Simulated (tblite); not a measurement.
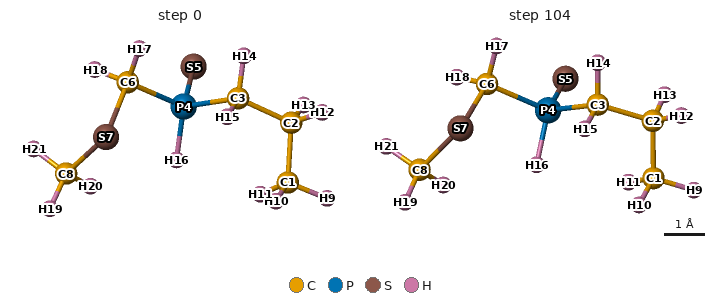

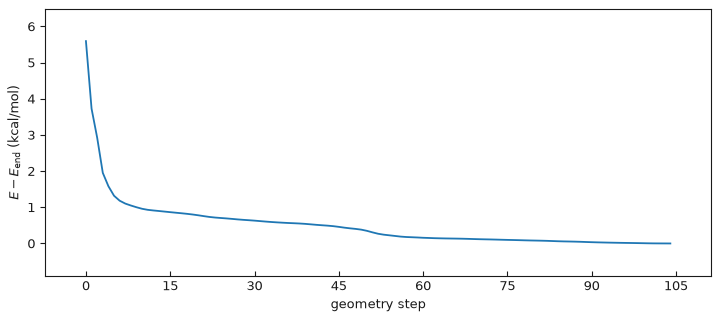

First and last geometry of a relaxation of C5H13PS2, with the history of the run. A ball-and-stick model, seen at a tilt.

Theory: tblite 0.8.0, GFN2-xTB geometry optimisation, gas phase. 

**What do the curves and the structures tell?**

It converged. After 104 geometry steps the energy has fallen by 5.59 kcal/mol. The atom that moves furthest after the best rigid fit is H11 (0.49 Å). Largest moves by element: H 0.49 Å, S 0.43 Å, C 0.28 Å, P 0.15 Å. Some distances before and after: P4–C6 1.812 → 1.846 Å, P4–S5 1.951 → 1.929 Å, C2–C3 1.544 → 1.524 Å, C3–P4 1.823 → 1.837 Å. Bond angles that change, for instance: C6–P4–H16 110.5° → 100.4°, C3–P4–H16 111.2° → 102.7°, S5–P4–H16 108.1° → 116.5°. Cost: 0.86 s on 1 thread of Arm Neoverse V2, with other jobs on the host.
